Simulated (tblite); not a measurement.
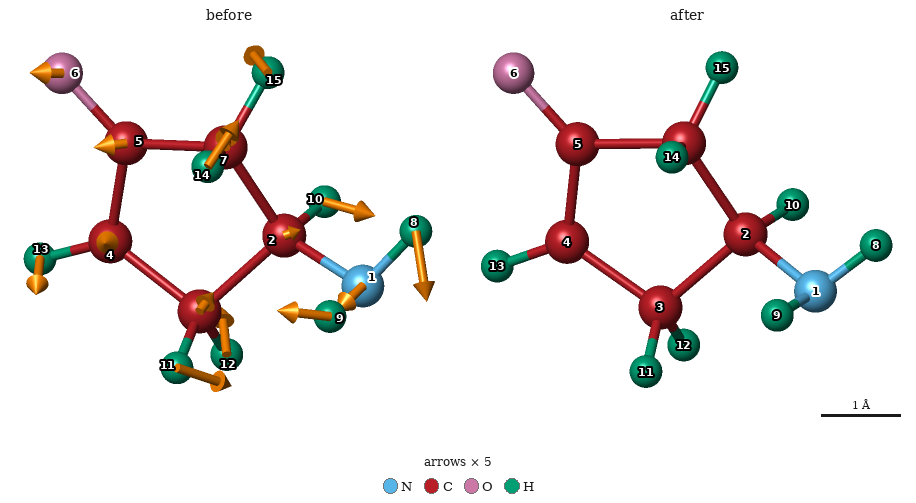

The structure of C₅H₈NO (multiplicity 2) before (left) and after (right) a relaxation, at one scale. The orange arrows give the displacements, magnified 5 times.

A ball-and-stick model, seen at a tilt.

Method: GFN2-xTB geometry optimisation, gas phase in tblite. 

> Describe what moved and what it gained.

Over 61 geometry steps the energy falls by 0.172 eV. The largest move after the best rigid fit is that of H11, 0.19 Å. By element the largest moves are H 0.19 Å, N 0.12 Å, C 0.10 Å, O 0.10 Å. Some distances before and after: C4–C5 1.472 → 1.422 Å, C5–C7 1.498 → 1.525 Å, C2–H10 1.114 → 1.095 Å, N1–H8 1.028 → 1.013 Å. Among the angles between lasting bonds that change: C4–C5–O6 123.0° → 127.4°, C3–C4–H13 128.3° → 123.9°, C3–C4–C5 108.0° → 112.3°.

Timing: the GFN2-xTB geometry optimisation behind this (15 atoms in its input) took 0.32 s of wall time on one thread of Arm Neoverse V1, with a peak memory of 0.18 GiB. The host was shared with other jobs.
